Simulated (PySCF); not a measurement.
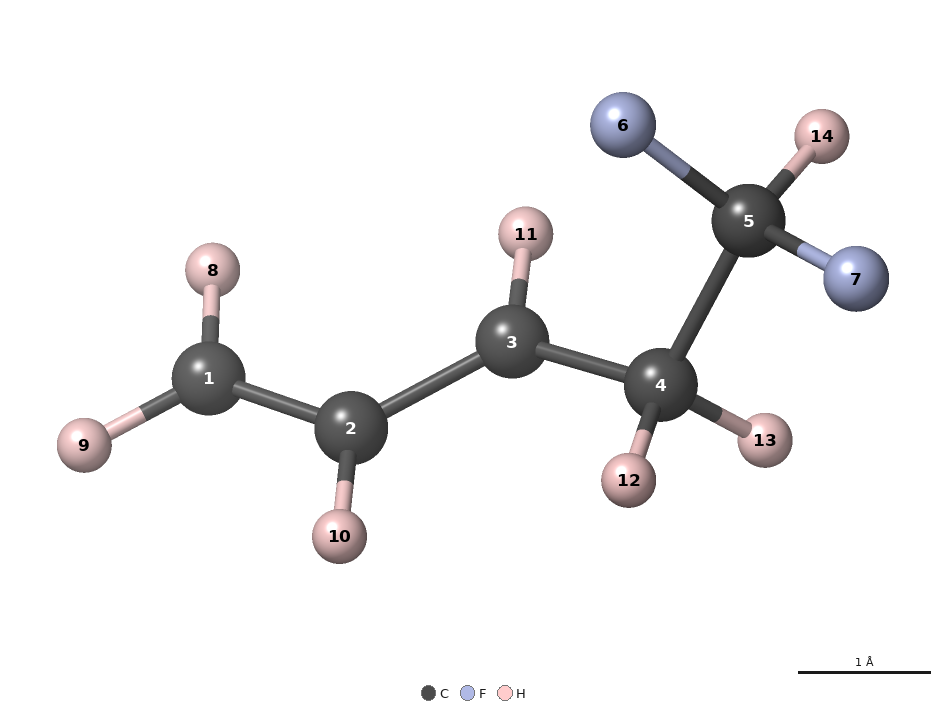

The atoms are numbered. State: charge +1, singlet. Geometry: an image of a reaction path computed with GFN2-xTB, not a minimum.

### What is the geometry at C1?

C1 has 3 neighbours (C2 at 1.36, H8 at 1.08, H9 at 1.08 Å); the arrangement is trigonal planar.

### How are the neighbours of atom 5 arranged?

C5 has 4 neighbours (C4 at 1.57, F6 at 1.34, F7 at 1.33, H14 at 1.10 Å); the arrangement is tetrahedral.

### What is the geometry at C4?

C4 has 4 neighbours (C3 at 1.44, C5 at 1.57, H12 at 1.10, H13 at 1.10 Å); the arrangement is tetrahedral.

### Describe the coordination of atom 3.

C3 has 3 neighbours (C2 at 1.40, C4 at 1.44, H11 at 1.09 Å); the arrangement is trigonal planar.

### What is the dihedral angle C1–C2–C3–C4?

176° in size, that is anti.

Cost: the PBE0/pcSseg-1 NMR shielding run behind this (14 atoms in its input) took 41 s of wall time on one thread (processor not recorded).
